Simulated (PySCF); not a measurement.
## Geometry relaxation, with input and output: C4H8N2Pt

The run: geometry relaxation of C4H8N2Pt (cis-PtH2(CNMe)2), SMILES [H][Pt]([H])(<-[C-]#[N+]C)<-[C-]#[N+]C. Method and program: PBE0-D3(BJ)/def2-SVP geometry optimisation, gas phase (PySCF 2.14.0).

It belongs to a series of runs on one base structure; here: cis, H.

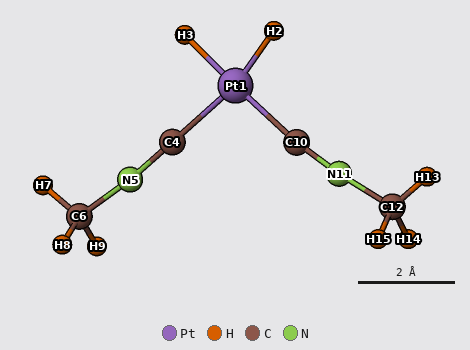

Figure 1. The input geometry (ball-and-stick view, seen at a tilt; atoms are numbered from 1 in the order of the input). Sticks mark near contacts.

Results in brief

- outcome: converged
- total energy: −385.554299 hartree
- dipole moment: 7.19 D
- point group: C1
- hardware: 1 CPU thread, shared host
- wall time: 80 s
- peak memory: 0.57 GiB

Input
```
{"job": {"xc": "PBE0", "basis": "def2-SVP", "d3": "d3bj", "grid": 1, "maxiter": 30, "shake": 0.03, "kind": "geom"}, "charge": 0, "multiplicity": 1}
Pt     1.289370     1.188000     0.008790
H      2.729920     1.353270    -0.024160
H      1.217040     2.778660    -0.073650
C     -0.588180     1.417660    -0.003230
N     -1.845870     1.582030    -0.022750
C     -3.215350     1.880450    -0.000080
H     -3.342180     2.938360    -0.035010
H     -3.606460     1.480380     0.902570
H     -3.670000     1.407730    -0.803830
C      1.428340    -0.652460     0.058080
N      1.628610    -1.798530     0.040120
C      1.977260    -3.144770     0.019000
H      2.957380    -3.251950    -0.084920
H      1.439980    -3.607470    -0.847730
H      1.567380    -3.647480     0.910810
```

The first line tells a small driver script what to run in PySCF; the rest is the geometry in Å.

Run as:
```bash
OMP_NUM_THREADS=1 python <driver script> task.json out
```

What the program printed
```
step   0  E = -385.49641849  max force = 0.204739
step   1  E = -385.55247885  max force = 0.024300
step   2  E = -385.55378459  max force = 0.005343
step   3  E = -385.55415323  max force = 0.002117
step   4  E = -385.55423157  max force = 0.001229
step   5  E = -385.55425699  max force = 0.001018
step   6  E = -385.55429071  max force = 0.000383
step   7  E = -385.55429895  max force = 0.000283
optimisation converged
```

Trajectory as extended XYZ (Å, eV, eV/Å), 8 frames, from step=0 to step=7
```
15
Properties=species:S:1:pos:R:3:forces:R:3 step=0 energy=-10489.89185
Pt    1.2894    1.1880    0.0088   -3.6335   1.7214  -0.0153
H     2.7299    1.3533   -0.0242    4.5042   0.4411  -0.0584
H     1.2170    2.7787   -0.0736    0.5369   0.9553  -0.0440
C    -0.5882    1.4177   -0.0032  -10.5281   0.9962  -0.0612
N    -1.8459    1.5820   -0.0227    8.7690  -1.0789   0.0351
C    -3.2153    1.8804   -0.0001    2.0261   0.2096   0.9103
H    -3.3422    2.9384   -0.0350   -0.4129   1.2277  -0.0698
H    -3.6065    1.4804    0.9026   -0.8251  -0.3607   1.2310
H    -3.6700    1.4077   -0.8038   -1.3070  -0.9604  -1.9941
C     1.4283   -0.6525    0.0581    0.9095  -2.0075   0.0365
N     1.6286   -1.7985    0.0401   -0.0105  -0.3705   0.1852
C     1.9773   -3.1448    0.0190   -5.8326  -0.0721  -0.2022
H     2.9574   -3.2519   -0.0849    4.9531  -0.7141  -0.3669
H     1.4400   -3.6075   -0.8477    0.4974   0.0277   0.3558
H     1.5674   -3.6475    0.9108    0.3534  -0.0147   0.0580
15
Properties=species:S:1:pos:R:3:forces:R:3 step=1 energy=-10491.41733
Pt    1.2669    1.2662    0.0069    0.0058   0.9142  -0.1006
H     2.8655    1.4792   -0.0287   -0.0131  -0.1596   0.0332
H     1.3751    2.8973   -0.0736   -0.0177  -0.3435   0.0304
C    -0.6964    1.4381    0.0024   -0.0375  -0.1602   0.0150
N    -1.8572    1.5771   -0.0155   -0.2859   0.2356   0.0151
C    -3.2377    1.8720    0.0058    0.6231  -0.2525   0.1920
H    -3.3911    2.9543   -0.0312   -0.0817   0.1771  -0.0465
H    -3.6715    1.4700    0.9263   -0.1558   0.0085   0.1880
H    -3.7257    1.3875   -0.8386   -0.2208  -0.0516  -0.3310
C     1.4573   -0.6729    0.0540    0.2207  -0.4698  -0.0275
N     1.6385   -1.8308    0.0373    0.0538   0.1308   0.0750
C     1.9497   -3.2001    0.0135   -1.2495   0.0422  -0.2338
H     3.0141   -3.3477   -0.0894    0.6902  -0.1598   0.0471
H     1.4281   -3.6743   -0.8395    0.2163   0.0629   0.0345
H     1.5515   -3.6921    0.9142    0.2520   0.0257   0.1088
15
Properties=species:S:1:pos:R:3:forces:R:3 step=2 energy=-10491.45286
Pt    1.2329    1.2516    0.0013   -0.1092  -0.0523  -0.0230
H     2.8413    1.3488   -0.0271   -0.0017   0.1377   0.0076
H     1.3014    2.8570   -0.0680    0.1216   0.0995   0.0042
C    -0.7369    1.4452    0.0057    0.1501  -0.1293  -0.0112
N    -1.8941    1.6117   -0.0089   -0.2340   0.1344   0.0470
C    -3.2651    1.9299    0.0097    0.1643  -0.1180   0.0279
H    -3.3981    3.0207   -0.0305   -0.0326   0.0104  -0.0169
H    -3.7286    1.5456    0.9310    0.0034   0.0267  -0.0026
H    -3.7714    1.4691   -0.8507   -0.0166   0.0320  -0.0308
C     1.4744   -0.7009    0.0437   -0.0806  -0.2477  -0.0274
N     1.6746   -1.8550    0.0296    0.0539   0.0554   0.0157
C     2.0004   -3.2213    0.0081   -0.2747   0.0419  -0.0318
H     3.0854   -3.3510   -0.0795    0.1246  -0.0456   0.0292
H     1.5115   -3.7161   -0.8455    0.0436   0.0403  -0.0291
H     1.6398   -3.7115    0.9250    0.0879   0.0148   0.0412
15
Properties=species:S:1:pos:R:3:forces:R:3 step=3 energy=-10491.46290
Pt    1.2409    1.2654   -0.0032    0.0510  -0.0501   0.0000
H     2.8419    1.4238   -0.0302    0.0101  -0.0171   0.0024
H     1.3829    2.8644   -0.0643   -0.0592   0.0710   0.0059
C    -0.7307    1.4363    0.0081   -0.1047   0.0006  -0.0321
N    -1.8906    1.6009   -0.0032    0.1089   0.0334   0.0509
C    -3.2604    1.9075    0.0119   -0.0400  -0.0225  -0.0350
H    -3.4039    2.9986   -0.0285   -0.0083  -0.0278   0.0004
H    -3.7300    1.5228    0.9314    0.0318   0.0132  -0.0418
H    -3.7647    1.4524   -0.8564    0.0347   0.0276   0.0549
C     1.4644   -0.6987    0.0352   -0.0736  -0.0302  -0.0258
N     1.6587   -1.8528    0.0245    0.0467  -0.0253   0.0049
C     1.9740   -3.2206    0.0071    0.0930   0.0254   0.0431
H     3.0649   -3.3575   -0.0733   -0.0636   0.0031   0.0000
H     1.4926   -3.7154   -0.8484   -0.0208   0.0006  -0.0273
H     1.6272   -3.7031    0.9331   -0.0061  -0.0020  -0.0006
15
Properties=species:S:1:pos:R:3:forces:R:3 step=4 energy=-10491.46503
Pt    1.2324    1.2548   -0.0046   -0.0028   0.0259  -0.0052
H     2.8348    1.4074   -0.0316    0.0093  -0.0010   0.0020
H     1.3482    2.8620   -0.0609   -0.0038  -0.0330   0.0089
C    -0.7370    1.4361    0.0076    0.0064  -0.0528  -0.0256
N    -1.8944    1.6098   -0.0018    0.0013   0.0632   0.0372
C    -3.2623    1.9228    0.0116   -0.0140  -0.0196  -0.0177
H    -3.4032    3.0136   -0.0264    0.0003  -0.0035  -0.0003
H    -3.7323    1.5375    0.9291    0.0015   0.0016  -0.0059
H    -3.7661    1.4714   -0.8567    0.0066   0.0053   0.0114
C     1.4593   -0.7098    0.0311   -0.0333   0.0061  -0.0226
N     1.6636   -1.8622    0.0227    0.0367   0.0094   0.0173
C     1.9896   -3.2269    0.0088    0.0137  -0.0007   0.0028
H     3.0799   -3.3574   -0.0724   -0.0198   0.0041  -0.0004
H     1.5098   -3.7244   -0.8473    0.0001  -0.0043   0.0000
H     1.6449   -3.7109    0.9348   -0.0022  -0.0007  -0.0018
15
Properties=species:S:1:pos:R:3:forces:R:3 step=5 energy=-10491.46572
Pt    1.2252    1.2472   -0.0071   -0.0096   0.0011  -0.0038
H     2.8287    1.3977   -0.0339   -0.0046   0.0040   0.0018
H     1.3360    2.8533   -0.0558    0.0116  -0.0054   0.0063
C    -0.7435    1.4332    0.0071    0.0089  -0.0442  -0.0211
N    -1.8993    1.6165    0.0008    0.0006   0.0524   0.0293
C    -3.2660    1.9342    0.0121   -0.0058  -0.0106  -0.0101
H    -3.4037    3.0253   -0.0231    0.0031   0.0030   0.0003
H    -3.7393    1.5480    0.9270   -0.0045  -0.0031   0.0054
H    -3.7691    1.4874   -0.8583   -0.0025  -0.0041  -0.0047
C     1.4547   -0.7172    0.0246   -0.0167   0.0057  -0.0177
N     1.6674   -1.8680    0.0194    0.0254   0.0072   0.0156
C     2.0011   -3.2308    0.0098   -0.0006  -0.0056  -0.0048
H     3.0916   -3.3552   -0.0709   -0.0039   0.0025  -0.0005
H     1.5243   -3.7336   -0.8450    0.0015  -0.0023   0.0055
H     1.6590   -3.7140    0.9373   -0.0031  -0.0003  -0.0016
15
Properties=species:S:1:pos:R:3:forces:R:3 step=6 energy=-10491.46664
Pt    1.2098    1.2320   -0.0133   -0.0027  -0.0197  -0.0014
H     2.8137    1.3814   -0.0392   -0.0107   0.0060   0.0010
H     1.3216    2.8376   -0.0437    0.0141   0.0039   0.0023
C    -0.7575    1.4263    0.0055    0.0016  -0.0094  -0.0105
N    -1.9099    1.6305    0.0069    0.0004   0.0168   0.0122
C    -3.2744    1.9561    0.0134   -0.0008   0.0060   0.0004
H    -3.4054    3.0483   -0.0147    0.0031   0.0050   0.0014
H    -3.7552    1.5668    0.9228   -0.0054  -0.0060   0.0099
H    -3.7753    1.5192   -0.8628   -0.0077  -0.0110  -0.0145
C     1.4453   -0.7322    0.0090    0.0058   0.0140  -0.0064
N     1.6754   -1.8797    0.0114    0.0029   0.0012   0.0072
C     2.0237   -3.2386    0.0121   -0.0054  -0.0075  -0.0058
H     3.1152   -3.3515   -0.0670    0.0113   0.0007  -0.0005
H     1.5538   -3.7536   -0.8393   -0.0018   0.0001   0.0059
H     1.6866   -3.7186    0.9431   -0.0047  -0.0002  -0.0012
15
Properties=species:S:1:pos:R:3:forces:R:3 step=7 energy=-10491.46686
Pt    1.2058    1.2279   -0.0159    0.0010  -0.0146  -0.0008
H     2.8091    1.3787   -0.0408   -0.0060   0.0019   0.0008
H     1.3221    2.8332   -0.0394    0.0050   0.0055   0.0007
C    -0.7616    1.4250    0.0042   -0.0019   0.0024  -0.0054
N    -1.9129    1.6354    0.0088    0.0006   0.0041   0.0051
C    -3.2775    1.9613    0.0140   -0.0002   0.0035   0.0013
H    -3.4078    3.0538   -0.0112    0.0011   0.0013   0.0007
H    -3.7600    1.5695    0.9217   -0.0018  -0.0029   0.0033
H    -3.7770    1.5267   -0.8645   -0.0031  -0.0052  -0.0058
C     1.4434   -0.7358    0.0031    0.0070   0.0067  -0.0024
N     1.6783   -1.8823    0.0084   -0.0014  -0.0002   0.0034
C     2.0297   -3.2406    0.0130   -0.0041  -0.0028  -0.0032
H     3.1216   -3.3512   -0.0650    0.0069   0.0000   0.0003
H     1.5612   -3.7590   -0.8371   -0.0012   0.0002   0.0025
H     1.6926   -3.7187    0.9449   -0.0019   0.0000  -0.0005
```

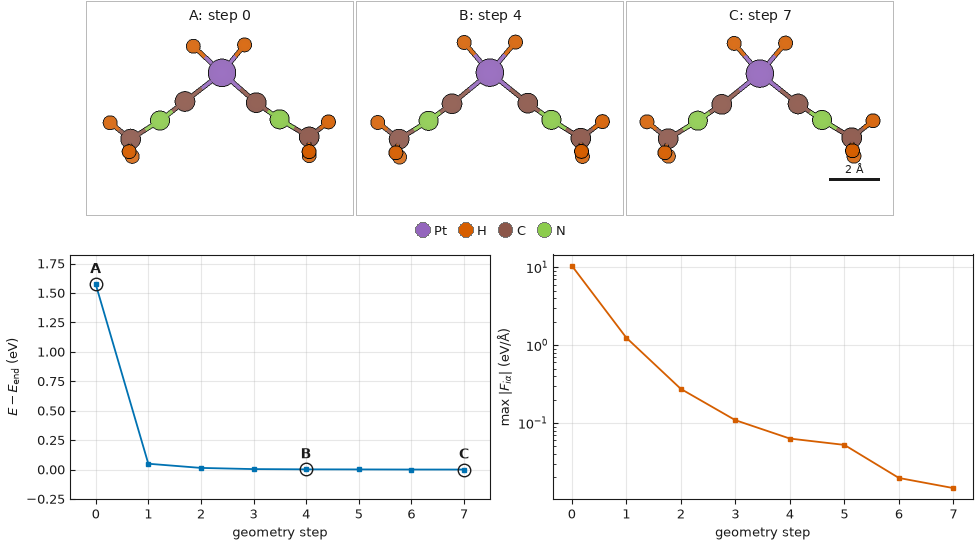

Figure 2. Frames of the relaxation (ball-and-stick view, seen on its broad side) above the curves, on which the letters mark them (steps are counted from 0).

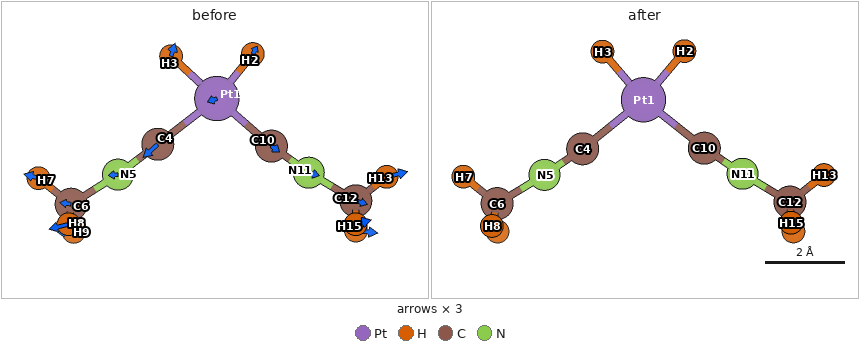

Figure 3. Before (left) and after (right) the relaxation, at one scale (ball-and-stick view, seen on its broad side). The blue arrows give the displacements, magnified 3 times. The largest moves after the best rigid fit, 0.19 Å, are those of H13 and H14. By element the largest moves are H 0.19 Å, C 0.17 Å, N 0.10 Å, Pt 0.10 Å. Distances before and after: Pt1–H2 1.450 → 1.611 Å, Pt1–C10 1.846 → 1.978 Å, C12–H13 0.991 → 1.100 Å, C4–N5 1.269 → 1.170 Å. Among the angles that change: H3–Pt1–C10 177.8° → 169.0°, H3–Pt1–C4 80.4° → 88.4°, H2–Pt1–H3 86.0° → 80.5°. The energy falls by 1.575 eV in 7 geometry steps. The largest force component goes from 11 to 0.015 eV/Å. (Atoms are counted from 1 in the order of the input.)

Hardware: one thread of Arm Neoverse V2. The machine was shared with other jobs.
